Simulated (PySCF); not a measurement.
CH4Cl2O2Si (SMILES OC(Cl)(Cl)O[SiH3])

```yaml
atoms:
  - { symbol: C, position_ang: [0.4840, -0.4625, -0.9134] }
  - { symbol: O, position_ang: [-0.3442, -0.4915, 0.1448] }
  - { symbol: Si, position_ang: [-0.5593, 0.7513, 1.2964] }
  - { symbol: O, position_ang: [0.6436, -1.6884, -1.4396] }
  - { symbol: Cl, position_ang: [-0.1879, 0.6949, -2.1681] }
  - { symbol: Cl, position_ang: [2.1145, 0.1644, -0.4619] }
  - { symbol: H, position_ang: [0.4462, 0.5902, 2.3791] }
  - { symbol: H, position_ang: [-1.9298, 0.5133, 1.8165] }
  - { symbol: H, position_ang: [-0.4455, 2.0752, 0.6327] }
  - { symbol: H, position_ang: [-0.1805, -2.1702, -1.2780] }
```

Geometry: PBE0-D3(BJ)/def2-SVP.

Method: PySCF, PBE0/pcSseg-2, SCF density, gas phase, non-relativistic.

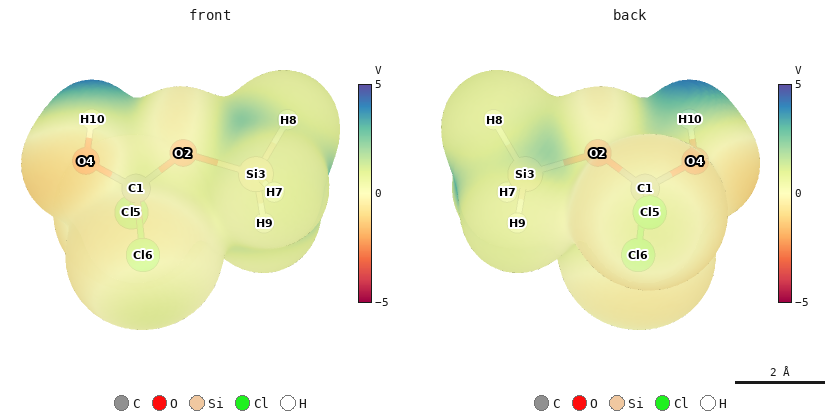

Figure 1. The electrostatic potential painted on the density surface at 0.004 e/bohr³, seen from the front and from behind; the colour scale runs from red (negative) to blue (positive).

> Describe the electrostatic potential map.

The most negative region (about −1.1 V, or −25 kcal/mol for a unit charge) lies over O4, the most positive (about +4.0 V, or +92 kcal/mol for a unit charge) over H10. Cl5 shows a σ-hole: about +0.6 V, or +14 kcal/mol for a unit charge at the tip opposite its bond, against about −0.4 V, or −9 kcal/mol for a unit charge on its flanks. Cl6 shows a σ-hole: about +0.9 V, or +21 kcal/mol for a unit charge at the tip opposite its bond, against about 0.0 V on its flanks. O4 is a likely acceptor of a hydrogen bond.

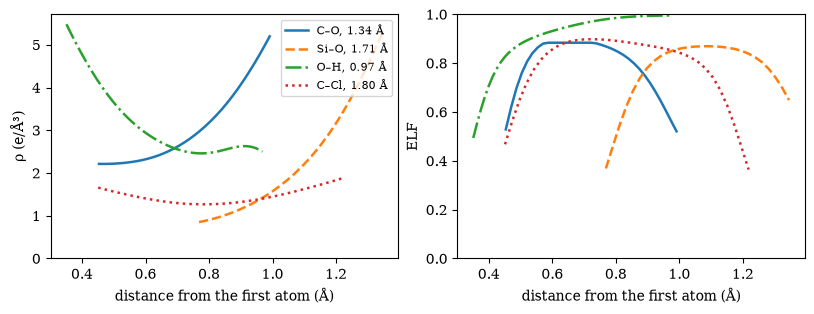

Figure 2. Electron density and ELF along straight lines between neighbouring atoms. The curves leave out the atomic cores.

> What kind of bonding do the profiles show?

C–O (1.34 Å): ρ is about 2.5 e/Å³ halfway, with its minimum of 2.2 e/Å³ about 0.5 Å from C; the ELF peaks at about 0.90 between the atoms: a polar covalent bond.
Si–O (1.71 Å): ρ is about 1 e/Å³ halfway; the ELF peaks at about 0.85 between the atoms: a shared but strongly polarised pair.
O–H (0.97 Å): ρ at the midpoint is about 3.8 e/Å³; the ELF climbs to about 1 towards the hydrogen, as it does in any bond to H: a covalent bond by its length.
C–Cl (1.80 Å): the density is about 1.3 e/Å³ at the midpoint; the ELF peaks at about 0.90 between the atoms, as expected for a shared electron pair.

Cost: the PBE0/pcSseg-2 NMR shielding run behind this (10 atoms in its input) took 50 s (wall time) on one thread of Arm Neoverse V1, with a peak memory of 1.1 GiB. The host was shared, so the time is rough.
